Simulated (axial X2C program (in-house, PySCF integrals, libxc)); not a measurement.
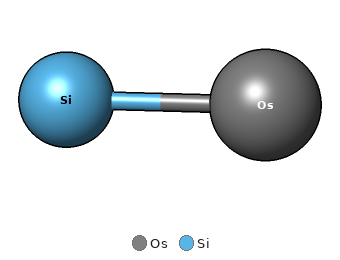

Figure 1. The molecule at the reference distance of 2.128 Å.

## Relativistic diatomic calculation, with input and output: OsSi⁻

OsSi⁻, single determinant with Ω = 5/2. Computed at this level: PBE0, two-component X2C with atomic mean-field Coulomb and Gaunt terms, Os dyall-acv3z, Si dyall-av3z (cores contracted) (axial X2C program (in-house, PySCF integrals, libxc)).

Input file:
```
{"zs": [76, 14], "q": -1, "bas": ["dyall-acv3z", "dyall-av3z"], "levels": ["PBE0", "HF", "LDA"], "cc": true, "r0": 2.45, "thr": -2.0, "nmax": 90, "npts": 10, "nst": 2, "ntry": 6}
```

The line is the task of a batch: nuclear charges, charge, bases, the levels to run, a first guess of the distance and further settings. This report covers PBE0 with spin-orbit coupling. The log is that of the reference distance 2.128 Å.

Hardware: 1 thread of Arm Neoverse V2, 24 GiB of memory available, shared host.

Launched within a batch (the task file carries these settings):
```bash
python <driver script> task.json out
```

Output:
```
two-component X2C + atomic mean field  PBE0
basis functions 249  fitting functions 1268  grid points 5079
iter        total energy     max residual
   1     -17531.840876093     1.05e+02
   2     -17545.052406349     8.48e-02
   3     -17531.764905812     3.46e-01
   4     -17545.018747552     8.90e-02
   5     -17545.321109683     5.66e-02
   6     -17544.899420173     1.22e-01
   7     -17545.430004066     1.05e-02
   8     -17545.433007157     1.34e-03
   9     -17545.433057626     1.74e-03
  10     -17545.433177108     9.02e-04
  11     -17545.433212079     4.29e-04
  12     -17545.433239272     2.58e-04
  13     -17545.433264056     1.42e-04
  14     -17545.433277950     8.47e-05
  15     -17545.433281014     3.01e-05
  16     -17545.433281562     2.43e-05
  17     -17545.433281657     1.53e-05
  18     -17545.433281674     2.32e-06
  19     -17545.433281676     1.72e-06
  20     -17545.433281676     6.69e-07
converged
one-electron -24600.95595537  Coulomb 7171.94478249  exact exchange -89.91792376  xc functional -275.65694874  nuclear repulsion 264.58860546  atomic mean-field constant -15.43584175
```

The points of the curve:

| R (Å) | E (hartree) | dipole (D; origin at the first atom, positive when the second is positive) | highest filled (eV) | lowest empty (eV) |
| --- | --- | --- | --- | --- |
| 2.000 | −17545.426400 | −3.95 | −0.03 | 1.92 |
| 2.064 | −17545.432048 | −4.19 | −0.03 | 1.92 |
| 2.128 | −17545.433282 | −4.44 | −0.04 | 1.92 |
| 2.203 | −17545.431025 | −4.75 | −0.07 | 1.92 |
| 2.277 | −17545.426248 | −5.06 | −0.11 | 1.91 |

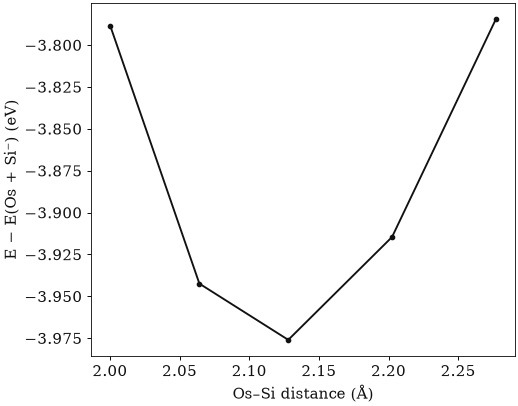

Figure 2. Energy at 5 bond lengths, for one set of occupations held fixed; the line joins the points. A polynomial of degree 3 through 5 points gives rₑ = 2.119 Å, ωₑ = 485.0 cm⁻¹ and Bₑ = 0.1538 cm⁻¹. The minimum lies 3.98 eV below Os + Si⁻, each computed as one determinant at the same level.

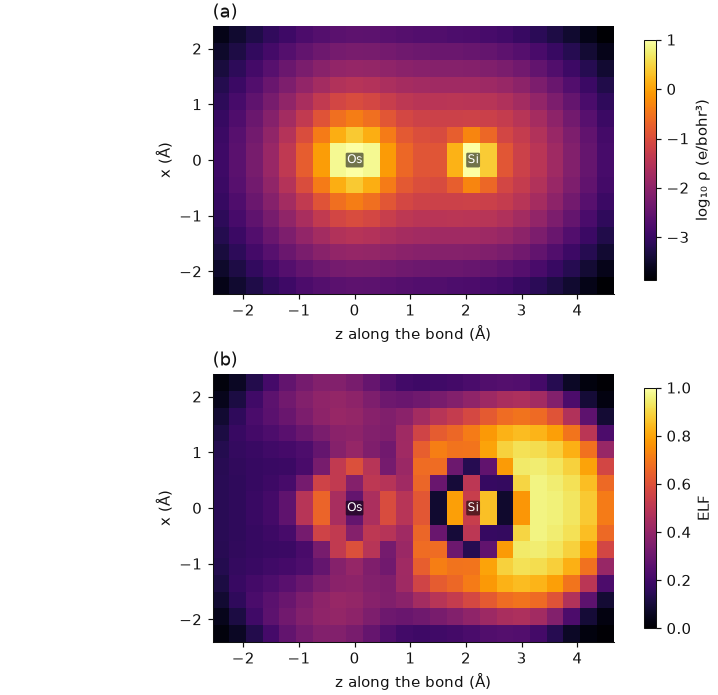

Figure 3. (a) electron density on a logarithmic scale; (b) electron localisation function, in a plane that holds the axis, at 2.13 Å, on points 0.3 Å apart (one half computed, the other mirrored); the structure near the nuclei is finer than these points.

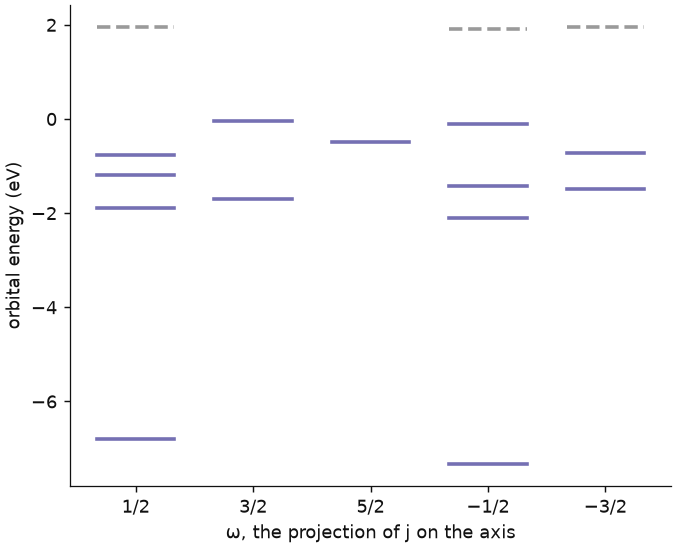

Figure 4. Orbital energies near the frontier at 2.13 Å, filled (solid) and empty (dashed). The highest filled spinor (3/2; 91 % Os d, 4 % Si p) lies at −0.04 eV, the lowest empty one (−1/2; 91 % Os p, 7 % Os s) at 1.92 eV.

Summary:

```tsv
quantity	value
outcome	converged
bond length rₑ	2.119 Å
ωₑ	485.0 cm⁻¹
energy at the minimum	−17545.43332 hartree
depth below the fragments	3.98 eV
wall time	12 s
```

Remarks:

To bear in mind: 5 of the 10 points asked for were kept.
